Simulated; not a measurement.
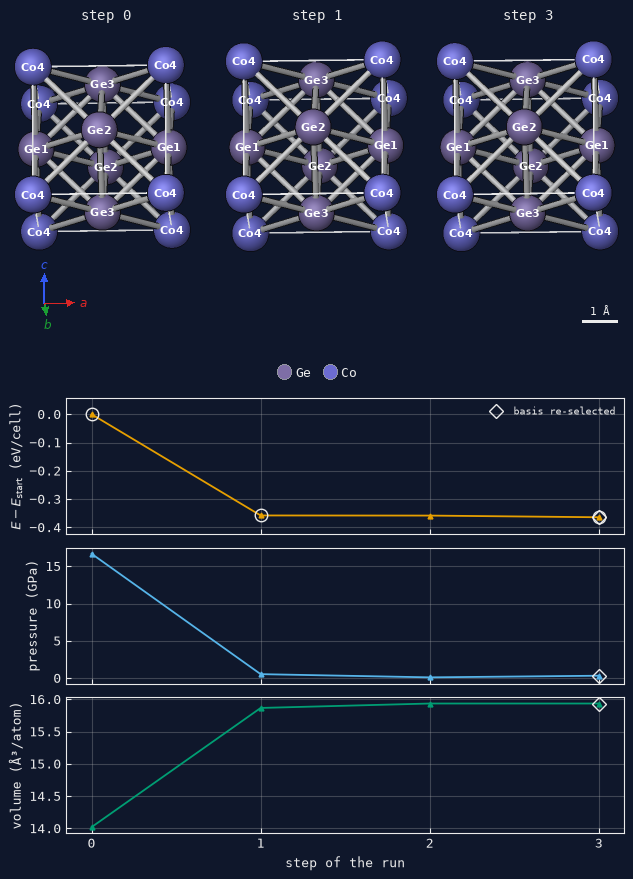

Frames of a relaxation of a crystal of CoGe3 (built on the Cu3Au (L1_2) type) (coarse preliminary run), marked on the history of the run. Style: ball-and-stick. Shown: the cell of the calculation, from a free direction.

These are results of DFT PBE, scalar-relativistic, plane waves, PAW, not measurements.

Input
```yaml
crystal:
  lattice:
    - [3.8275878209, 0.0, 0.0]
    - [0.0, 3.8275878209, 0.0]
    - [0.0, 0.0, 3.8275878209]
  atoms:
    - { symbol: Ge, position: [0.0, 0.5, 0.5] }
    - { symbol: Ge, position: [0.5, 0.0, 0.5] }
    - { symbol: Ge, position: [0.5, 0.5, 0.0] }
    - { symbol: Co, position: [0.0, 0.0, 0.0] }
basis:
  ecutwfc: 420
kpoints:
  mp_grid: { grid: [6, 6, 6] }
hamiltonian:
  xc: pbe
scf:
  occupations: { method: gaussian, width: 0.1 }
output:
  forces: true
  stress: true
  eigenvalues: true
relax:
  adjacent_minimum: "off"
  f_tol: 0.05
  max_steps: 80
  cell: { stress_tol: 0.5 }
```

Run as
```bash
dft run input.yaml --threads 1 --pin off --max-ram 2560MiB --backend cpu --events-out ev --progress --plain --runs-dir out
```

Question: Describe the path.

Answer: No atom moves by more than 0.005 Å relative to the cell. Cell: a = b = c 3.828 → 3.995 Å (+4.4 %). Volume +13.7 %. Some distances before and after: Ge1–Co4 2.707 → 2.825 Å, Ge1–Ge2 2.707 → 2.825 Å. The space group stays Pm-3m (No. 221). The energy falls by 0.364 eV per cell of the calculation in 2 accepted moves (3 points after the start). All forces vanish by symmetry, so only the cell relaxes. Pressure: 16.68 GPa at the start and 0.32 GPa at the end. At 1 point the geometry stayed and the basis and grid were re-selected for the new cell (energy shift of 5.9 meV per cell of the calculation at most each time). Energy changes below include the shifts from bases selected anew. From step 0 to 1: volume +13.2 %, energy −0.358 eV per cell of the calculation. From step 1 to 3: volume +0.4 %, energy −6.4 meV per cell of the calculation.

```
step  E − E(0), meV/atom  pressure, GPa  volume, Å³/atom                      note
   0                0.00          16.68           14.019                          
   1              -89.49           0.53           15.866                          
   2              -89.60           0.10           15.935                          
   3              -91.09           0.32           15.935  same geometry, new basis
```

Cost: a run of the PBE cell relaxation behind this (4 atoms in its input) took 9.3 s of wall time on one thread of Arm Neoverse V2, with a peak memory of 0.35 GiB. The host was shared, so the time is rough. The program was a development build.
